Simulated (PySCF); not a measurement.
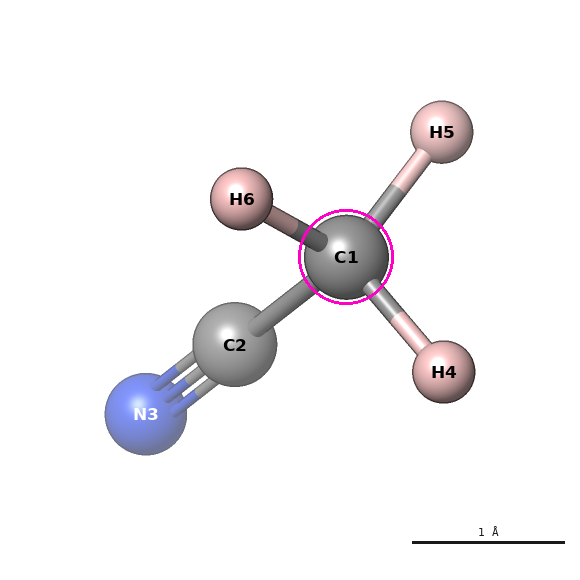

Orthographic view. Distant atoms are faded towards the background colour. Computed geometry: PBE0-D3(BJ)/def2-SVP optimisation. No frequency run is at hand to confirm it as a minimum.

Q: Name the neighbours of the circled atom.

A: The circled atom is C1; it is bonded to C2, H4, H5, H6.

Q: Which atom is farthest from the viewer?

A: N3, 1.6 Å behind the mean position.

Q: Of C1 and C2, which is nearer the viewer?

A: C1; the bond to C2 points away from the viewer, so it looks shorter than its 1.45 Å.

Run time: the PBE0-D3(BJ)/def2-SVP geometry optimisation behind this needed 4.8 s of wall time on one thread of Arm Neoverse V1. Shared host.
